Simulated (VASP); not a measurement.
Geometry relaxation of GaAs (part 1 of 3)

GaAs (Imm2, 4 atoms in the cell), computed with Kohn-Sham DFT of a periodic cell, LDA, VASP PAW LDA potentials, recommended, no spin polarisation (VASP 6.6.1).

The structure was built on a prototype by a generator; it need not be a known phase.

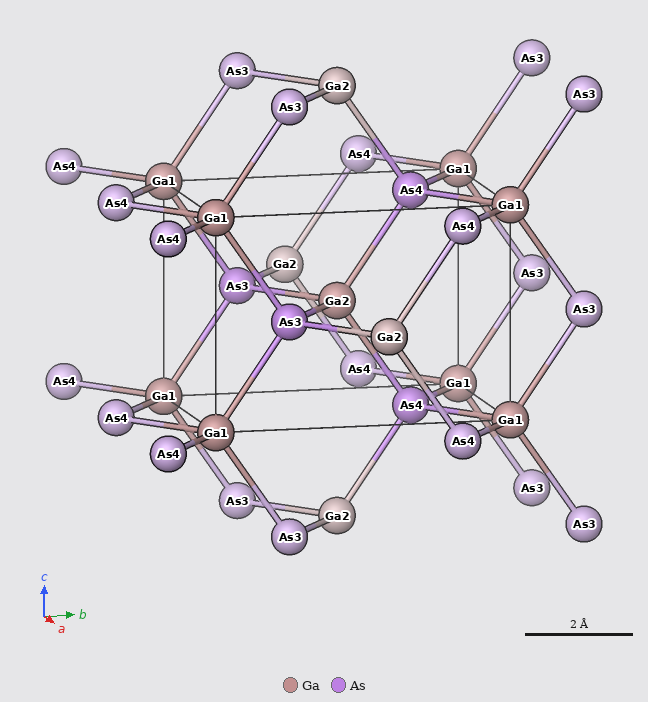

The input geometry (ball-and-stick view of the cell of the calculation, seen slightly off an axis; neighbours outside the cell are drawn fainter; atoms are numbered from 1 in the order of the input). Near neighbours in the crystal (not all of them lie inside the picture): Ga has 4 As at 2.47 to 2.50 Å; As has 4 Ga at 2.47 to 2.50 Å.

INCAR
```
SYSTEM = GaAs
  PREC = Accurate
  ENCUT = 600
  EDIFF = 1E-6
  ISMEAR = 0
  SIGMA = 0.02
  LREAL = .FALSE.
  LASPH = .TRUE.
  NELM = 60
  ALGO = Normal
  ISIF = 3
  LWAVE = .FALSE.
  LCHARG = .FALSE.
  IBRION = 2
  NSW = 40
  EDIFFG = -0.01
  LATTICE_CONSTRAINTS = .FALSE. .FALSE. .TRUE.
```

KPOINTS
```
regular mesh
0
G
  8 6 7
  0 0 0
```

POSCAR
```
GaAs
1.0
    4.0351400890      0.0000000000      0.0000000000
    0.0000000000      5.7065498400      0.0000000000
    0.0000000000      0.0000000000      4.1033275019
Ga As
2 2
Direct
    0.0000000000      0.0000000000      0.0000000000
    0.5000000000      0.5000000000      0.5000000000
    0.0000000000      0.2500000000      0.5000000000
    0.5000000000      0.7500000000      0.0000000000
```

Hardware: 1 thread of Intel Xeon (Emerald Rapids), 64 GiB of memory available, shared host.

Launch command:
```bash
cat potpaw_LDA.64/Ga_d/POTCAR potpaw_LDA.64/As/POTCAR > POTCAR
mpirun -np 1 vasp_std > vasp.out
```

OSZICAR
```
N       E                     dE             d eps       ncg     rms          rms(c)
DAV:   1     0.242285597826E+03    0.24229E+03   -0.19015E+04  3552   0.245E+03
DAV:   2     0.858285557346E+01   -0.23370E+03   -0.22875E+03  3780   0.494E+02
DAV:   3    -0.187009767386E+02   -0.27284E+02   -0.26725E+02  4192   0.132E+02
DAV:   4    -0.195886360388E+02   -0.88766E+00   -0.88605E+00  4232   0.250E+01
DAV:   5    -0.196077486778E+02   -0.19113E-01   -0.19103E-01  4246   0.330E+00    0.402E+00
DAV:   6    -0.192619285192E+02    0.34582E+00   -0.59840E-01  4958   0.112E+01    0.227E+00
DAV:   7    -0.191913361441E+02    0.70592E-01   -0.23520E-01  4072   0.281E+00    0.700E-01
DAV:   8    -0.191861051359E+02    0.52310E-02   -0.36211E-02  4068   0.263E+00    0.141E-01
DAV:   9    -0.191858883107E+02    0.21683E-03   -0.43479E-03  4580   0.117E+00    0.667E-02
DAV:  10    -0.191858885375E+02   -0.22683E-06   -0.36386E-04  4092   0.199E-01    0.317E-02
DAV:  11    -0.191859050031E+02   -0.16466E-04   -0.86293E-05  4962   0.105E-01    0.100E-02
DAV:  12    -0.191859015015E+02    0.35017E-05   -0.20455E-05  4280   0.496E-02    0.541E-03
DAV:  13    -0.191859014035E+02    0.97907E-07   -0.14641E-06  2550   0.840E-03
   1 F= -.19185901E+02 E0= -.19185895E+02  d E =-.191859E+02
       N       E                     dE             d eps       ncg     rms          rms(c)
DAV:   1    -0.199382235289E+02   -0.75232E+00   -0.12273E+01  4436   0.433E+01    0.505E+00
DAV:   2    -0.194390182871E+02    0.49921E+00   -0.17075E+00  4428   0.241E+01    0.250E+00
DAV:   3    -0.192593747765E+02    0.17964E+00   -0.25672E-01  4818   0.543E+00    0.650E-01
DAV:   4    -0.192484355065E+02    0.10939E-01   -0.48817E-02  4000   0.233E+00    0.144E-01
DAV:   5    -0.192478398462E+02    0.59566E-03   -0.49891E-03  4202   0.707E-01    0.410E-02
DAV:   6    -0.192478164349E+02    0.23411E-04   -0.42365E-04  4046   0.194E-01    0.179E-02
DAV:   7    -0.192478139516E+02    0.24833E-05   -0.42168E-05  5082   0.570E-02    0.628E-03
DAV:   8    -0.192478130525E+02    0.89906E-06   -0.64560E-06  3832   0.289E-02
   2 F= -.19247813E+02 E0= -.19247813E+02  d E =-.619116E-01
       N       E                     dE             d eps       ncg     rms          rms(c)
DAV:   1    -0.192498950391E+02   -0.20811E-02   -0.33774E-02  4440   0.246E+00    0.257E-01
DAV:   2    -0.192485827903E+02    0.13122E-02   -0.46854E-03  4430   0.117E+00    0.130E-01
DAV:   3    -0.192480728547E+02    0.50994E-03   -0.78396E-04  4834   0.395E-01    0.283E-02
DAV:   4    -0.192480534619E+02    0.19393E-04   -0.17672E-04  3820   0.138E-01    0.777E-03
DAV:   5    -0.192480514392E+02    0.20227E-05   -0.14517E-05  4392   0.360E-02    0.220E-03
DAV:   6    -0.192480513964E+02    0.42804E-07   -0.98329E-07  2030   0.111E-02
   3 F= -.19248051E+02 E0= -.19248051E+02  d E =-.621500E-01
       N       E                     dE             d eps       ncg     rms          rms(c)
DAV:   1    -0.192565921785E+02   -0.85407E-02   -0.81962E-01  4174   0.720E+00    0.457E-01
DAV:   2    -0.192545964742E+02    0.19957E-02   -0.34905E-02  4874   0.232E+00    0.230E-01
DAV:   3    -0.192532600166E+02    0.13365E-02   -0.36409E-03  5486   0.694E-01    0.558E-02
DAV:   4    -0.192531960567E+02    0.63960E-04   -0.59235E-04  3808   0.266E-01    0.149E-02
DAV:   5    -0.192531927763E+02    0.32804E-05   -0.36920E-05  4410   0.669E-02    0.633E-03
DAV:   6    -0.192531918510E+02    0.92528E-06   -0.77592E-06  3850   0.291E-02
   4 F= -.19253192E+02 E0= -.19253192E+02  d E =-.514045E-02
       N       E                     dE             d eps       ncg     rms          rms(c)
DAV:   1    -0.192544284407E+02   -0.12357E-02   -0.18471E-01  4156   0.344E+00    0.217E-01
DAV:   2    -0.192539781617E+02    0.45028E-03   -0.78950E-03  4816   0.110E+00    0.109E-01
DAV:   3    -0.192536787222E+02    0.29944E-03   -0.82864E-04  5478   0.330E-01    0.263E-02
DAV:   4    -0.192536645745E+02    0.14148E-04   -0.13502E-04  3856   0.125E-01    0.704E-03
DAV:   5    -0.192536638233E+02    0.75115E-06   -0.82503E-06  4174   0.314E-02
   5 F= -.19253664E+02 E0= -.19253664E+02  d E =-.561243E-02
       N       E                     dE             d eps       ncg     rms          rms(c)
DAV:   1    -0.192537036352E+02   -0.39061E-04   -0.55015E-03  4156   0.597E-01    0.370E-02
DAV:   2    -0.192536912245E+02    0.12411E-04   -0.23965E-04  5026   0.192E-01    0.186E-02
DAV:   3    -0.192536823432E+02    0.88813E-05   -0.22525E-05  5214   0.561E-02    0.448E-03
DAV:   4    -0.192536819073E+02    0.43592E-06   -0.40927E-06  3668   0.221E-02
   6 F= -.19253682E+02 E0= -.19253682E+02  d E =-.563051E-02
```

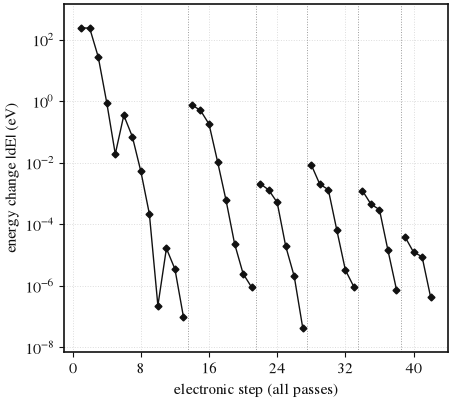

Convergence of the self-consistent field: energy change |dE| against the electronic step. Each stretch between dotted lines is the SCF of one geometry step of a relaxation. The 6 ionic steps take 4 to 13 electronic steps each. The density is held fixed in the first few steps, and dE rises again when its update begins.

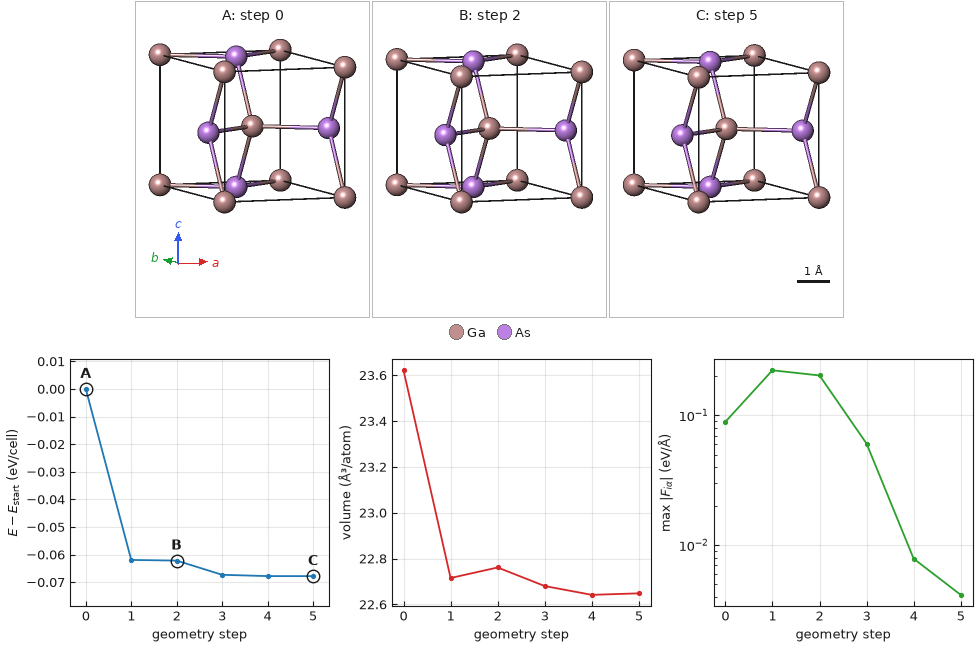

Frames of the relaxation (ball-and-stick view of the cell of the calculation, seen at an oblique angle) above the curves, on which the letters mark them (steps are counted from 0).

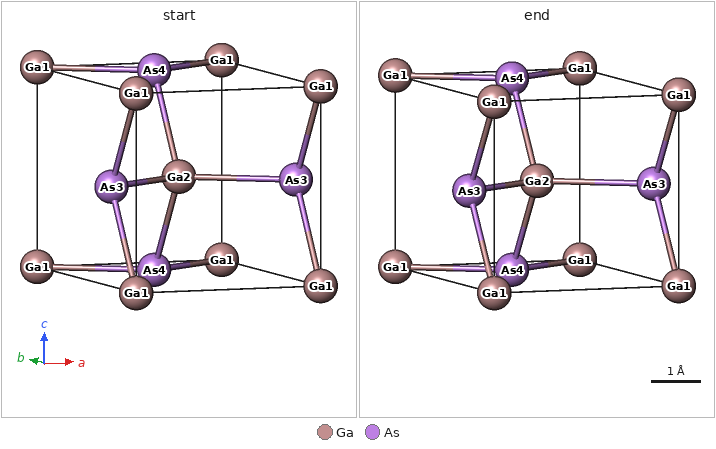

Before (left) and after (right) the relaxation, at one scale (ball-and-stick view of the cell of the calculation, seen at an oblique angle). The energy falls by 67.8 meV per cell of the calculation in 5 geometry steps. The largest force component goes from 0.089 to 0.0041 eV/Å. The largest moves relative to the cell, 0.009 Å, are those of Ga1, Ga2, As3 and As4. Largest moves by element: Ga 0.009 Å, As 0.009 Å. The volume changes by −4.1 %, with a stays at 4.035 Å, b stays at 5.707 Å, c 4.103 → 3.934 Å (−4.1 %). Among the contacts that change: Ga1–As3 2.499 → 2.441 Å, Ga1–As4 2.471 → 2.461 Å. Among the angles that change: Ga1–As3–Ga1 110.4° → 107.4°, As3–Ga1–As3 110.4° → 107.4°. The space group stays Imm2 (No. 44). (Atoms are counted from 1 in the order of the input.)

Parts of OUTCAR
```
SYSTEM = GaAs
   PREC = Accurate
   ENCUT = 600
   EDIFF = 1E-6
   ISMEAR = 0
   LREAL = .FALSE.
   LASPH = .TRUE.
   NELM = 60
   ISIF = 3
   IBRION = 2
   NSW = 40
   EDIFFG = -0.01

 ion  position               nearest neighbor table
   1  0.000  0.000  0.000-   4 2.47   4 2.47   3 2.50   3 2.50
   2  0.500  0.500  0.500-   3 2.47   3 2.47   4 2.50   4 2.50
   3  0.000  0.250  0.500-   2 2.47   2 2.47   1 2.50   1 2.50
   4  0.500  0.750  0.000-   1 2.47   1 2.47   2 2.50   2 2.50

  LATTYP: Found a simple orthorhombic cell.
 ALAT       =     4.0351400890
 B/A-ratio  =     1.0168984004
 C/A-ratio  =     1.4142135624

  Lattice vectors:

 A1 = (  -4.0351400890,   0.0000000000,   0.0000000000)
 A2 = (   0.0000000000,   0.0000000000,   4.1033275019)
 A3 = (   0.0000000000,   5.7065498400,   0.0000000000)

Analysis of symmetry for initial positions (statically):
=====================================================================
 Subroutine PRICEL returns following result:

  LATTYP: Found a body centered orthorhombic cell.
 ALAT       =     4.0351400890
 B/A-ratio  =     1.0168984004
 C/A-ratio  =     1.4142135624

  Lattice vectors:

 A1 = (   2.0175700445,   2.8532749200,   2.0516637510)
 A2 = (  -2.0175700445,   2.8532749200,  -2.0516637510)
 A3 = (  -2.0175700445,  -2.8532749200,   2.0516637509)

   2 primitive cells build up your supercell.

 Routine SETGRP: Setting up the symmetry group for a
 simple orthorhombic supercell.

 Subroutine GETGRP returns: Found  4 space group operations
 (whereof  4 operations were pure point group operations)
 out of a pool of  8 trial point group operations.

The static configuration has the point symmetry C_2v.

Analysis of symmetry for dynamics (positions and initial velocities):
=====================================================================
 Subroutine PRICEL returns following result:

  LATTYP: Found a body centered orthorhombic cell.
 ALAT       =     4.0351400890
 B/A-ratio  =     1.0168984004
 C/A-ratio  =     1.4142135624

  Lattice vectors:

 A1 = (   2.0175700445,   2.8532749200,   2.0516637510)
 A2 = (  -2.0175700445,   2.8532749200,  -2.0516637510)
 A3 = (  -2.0175700445,  -2.8532749200,   2.0516637509)

   2 primitive cells build up your supercell.

 Routine SETGRP: Setting up the symmetry group for a
 simple orthorhombic supercell.

 Subroutine GETGRP returns: Found  4 space group operations
 (whereof  4 operations were pure point group operations)
 out of a pool of  8 trial point group operations.

The dynamic configuration has the point symmetry C_2v.

 Subroutine INISYM returns: Found  4 space group operations
 (whereof  4 operations are pure point group operations),
 and found     2 'primitive' translations

----------------------------------------------------------------------------------------

                                     Primitive cell

  volume of cell :      47.2431

  direct lattice vectors                    reciprocal lattice vectors
     2.017570045  2.853274920  2.051663751     0.000000000  0.175237232  0.243704652
    -2.017570045  2.853274920 -2.051663751    -0.247822871  0.175237232  0.000000000
    -2.017570045 -2.853274920  2.051663751    -0.247822871  0.000000000  0.243704652

  length of vectors
     4.052294511  4.052294511  4.052294511     0.300166695  0.303519790  0.347574643

  position of ions in fractional coordinates (direct lattice)
     0.000000000  0.000000000  0.000000000
     0.750000000  0.250000000  0.500000000

  ion indices of the primitive-cell ions
   primitive index   ion index
                 1           1
                 2           3

----------------------------------------------------------------------------------------

 KPOINTS: regular mesh

Automatic generation of k-mesh.
 Grid dimensions read from file:
 generate k-points for:    8    6    7

 Generating k-lattice:

  Cartesian coordinates                     Fractional coordinates (reciprocal lattice)
     0.030977859  0.000000000  0.000000000     0.125000000  0.000000000  0.000000000
     0.000000000  0.029206205  0.000000000     0.000000000  0.166666667  0.000000000
     0.000000000  0.000000000  0.034814950     0.000000000  0.000000000  0.142857143

  Length of vectors
     0.030977859  0.029206205  0.034814950

  Shift w.r.t. Gamma in fractional coordinates (k-lattice)
     0.000000000  0.000000000  0.000000000

 Subroutine IBZKPT returns following result:
 ===========================================

 Found     80 irreducible k-points:

 Following reciprocal coordinates:
            Coordinates               Weight
  0.000000  0.000000  0.000000      1.000000
  0.125000  0.000000  0.000000      2.000000
  0.250000  0.000000  0.000000      2.000000
  0.375000  0.000000  0.000000      2.000000
  0.500000  0.000000  0.000000      1.000000
  0.000000  0.166667  0.000000      2.000000
  0.125000  0.166667  0.000000      4.000000
  0.250000  0.166667  0.000000      4.000000
  0.375000  0.166667  0.000000      4.000000
  0.500000  0.166667  0.000000      2.000000
  0.000000  0.333333  0.000000      2.000000
  0.125000  0.333333  0.000000      4.000000
  0.250000  0.333333  0.000000      4.000000
  0.375000  0.333333  0.000000      4.000000
  0.500000  0.333333  0.000000      2.000000
  0.000000  0.500000  0.000000      1.000000
  0.125000  0.500000  0.000000      2.000000
  0.250000  0.500000  0.000000      2.000000
  0.375000  0.500000  0.000000      2.000000
  0.500000  0.500000  0.000000      1.000000
  0.000000  0.000000  0.142857      2.000000
  0.125000  0.000000  0.142857      4.000000
  0.250000  0.000000  0.142857      4.000000
  0.375000  0.000000  0.142857      4.000000
 [... further k-points ...]
   k-points           NKPTS =     80   k-points in BZ     NKDIM =     80   number of bands    NBANDS=     22
   number of dos      NEDOS =    301   number of ions     NIONS =      4
   total plane-waves  NPLWV =  55296
   dimension x,y,z NGX =    32 NGY =   48 NGZ =   36
   dimension x,y,z NGXF=    64 NGYF=   96 NGZF=   72
   ions per type =               2   2
   NGX,Y,Z   is equivalent  to a cutoff of  13.18, 13.98, 14.59 a.u.
   NGXF,Y,Z  is equivalent  to a cutoff of  26.37, 27.97, 29.17 a.u.
 SYSTEM =  GaAs
   PREC   = accura    normal or accurate (medium, high low for compatibility)
   ISTART =      0    job   : 0-new  1-cont  2-samecut
   ICHARG =      2    charge: 1-file 2-atom 10-const
   ISPIN  =      1    spin polarized calculation?
   LNONCOLLINEAR =      F non collinear calculations
   LSORBIT =      F    spin-orbit coupling
   LASPH  =      T    aspherical Exc in radial PAW
   ENCUT  =  600.0 eV  44.10 Ry    6.64 a.u.   8.06 11.40  8.20*2*pi/ulx,y,z
   NELM   =     60;   NELMIN=  2; NELMDL= -5     # of ELM steps
   EDIFF  = 0.1E-05   stopping-criterion for ELM
   LREAL  =      F    real-space projection
   EDIFFG = -.1E-01   stopping-criterion for IOM
   NSW    =     40    number of steps for IOM
   IBRION =      2    ionic relax: 0-MD 1-quasi-New 2-CG
   NFREE  =      1    steps in history (QN), initial steepest desc. (CG)
   ISIF   =      3    stress and relaxation
   ISYM   =      2    0-nonsym 1-usesym 2-fastsym
   POTIM  = 0.5000    time-step for ionic-motion
   TEBEG  =    0.0;   TEEND  =   0.0 temperature during run
   PSTRESS=    0.0 pullay stress
   NELECT =      36.0000    total number of electrons
   NUPDOWN=      -1.0000    fix difference up-down
   EMIN   =  10.00;   EMAX   =-10.00  energy-range for DOS
   EFERMI =   0.00;   METHOD = LEGACY
   ISMEAR =     0;   SIGMA  =   0.02  broadening in eV -4-tet -1-fermi 0-gaus
   EFERMI_NEDOS =   21; number of points for ismear=-14 and -15
   IALGO  =     38    algorithm
   IMIX   =      4    mixing-type and parameters
     AMIX     =   0.40;   BMIX     =  1.00
     AMIX_MAG =   1.60;   BMIX_MAG =  1.00
  volume/ion in A,a.u.               =      23.62       159.41
  Fermi-wavevector in a.u.,A,eV,Ry     =   1.186824  2.242772 19.164491  1.408550
  Thomas-Fermi vector in A             =   2.322988
   LORBIT       =      0    0 simple, 1 ext, 2 COOP (PROOUT), +10 PAW based schemes
   GGA     = CA    functional components
   LHFCALC =     F    Hartree Fock is set to
   AEXX    =    0.0000 exact exchange contribution
   IVDW    =     0    specifies the selected vdW correction
   LEPSILON=     F    determine dielectric tensor
   LRPA    =     F    only Hartree local field effects (RPA)
 conjugate gradient relaxation of ions
 non-spin polarized calculation
 Gauss-broadening in eV      SIGMA  =   0.02
  energy-cutoff  :      600.00
  volume of cell :       94.49
 maximum number of plane-waves:      3188
   NGX = 17   NGY = 23   NGZ = 17

--------------------------------------- Ionic step        1  -------------------------------------------

 number of electron      36.0000023 magnetization

 Free energy of the ion-electron system (eV)
  ---------------------------------------------------
  ext. energy  EPLUGINS =         0.00000000
  ---------------------------------------------------
  free energy    TOTEN  =       -19.18590140 eV

  energy without entropy =      -19.18588762  energy(sigma->0) =      -19.18589451

------------------------ aborting loop because EDIFF is reached ----------------------------------------

  FORCE on cell =-STRESS in cart. coord.  units (eV):
  Direction    XX          YY          ZZ          XY          YZ          ZX
  --------------------------------------------------------------------------------------
  -------------------------------------------------------------------------------------
  Total       -1.9663534     -2.3508523     -3.1809047      0.0000000      0.0000000      0.0000000
  in kB      -33.3429286    -39.8627744    -53.9377503      0.0000000      0.0000000      0.0000000
  external PRESSURE =     -42.3811511 kB  Pullay stress =       0.0000000 kB

 VOLUME and BASIS-vectors are now :
```

Time and hardware: the LDA cell relaxation behind this (4 atoms in its input) took 3.7 min on one MPI rank of Intel Xeon Platinum 8559C (Emerald Rapids). The machine was shared with other jobs, which can slow a run.
